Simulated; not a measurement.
# Layer-resolved density of states of Li/Ni(111)

The density of states of Li/Ni(111), projected onto the atoms of each layer (PBE, 6 × 6 k-points in the plane). Symbols along the top name the layers, the dashed line is the Fermi level. The brightest or darkest 1 % of values share one colour.

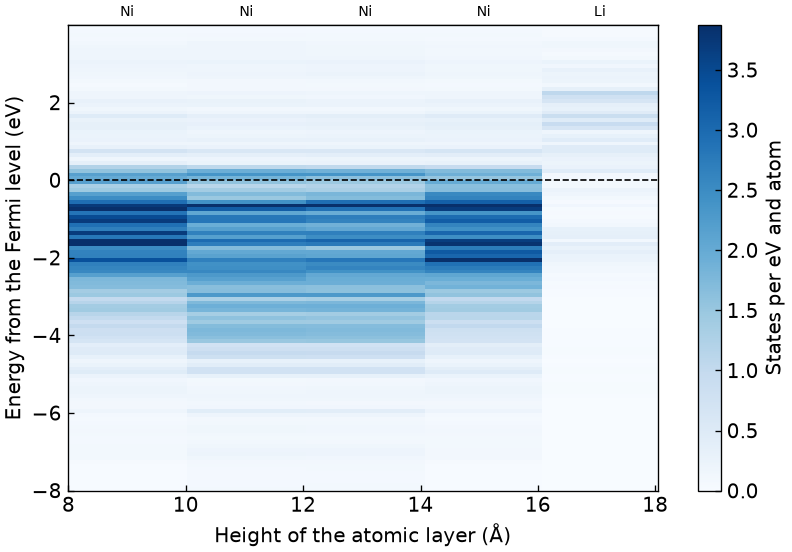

Within 1 eV of the Fermi level the Ni layers at 9.0 and 15.1 Å have the most states, 1.78 per eV and atom, and the Li layer at 17.1 Å (one atom a cell, where full layers have four) the fewest, 0.20. There is one Li atom to 21.5 Å² of surface. Li sits on the upper face alone, in fcc hollows; whether it would rather sit elsewhere isn't told here. The lower face is bare.

Values given without a source come from calculations.

The run (relaxation of atoms and DOS, PBE, spin-polarised, LiNi16, 17 atoms, k-mesh 6×6×1, cutoff 420 eV) took 5.7 min on 4 threads of Arm Neoverse V1, shared host.
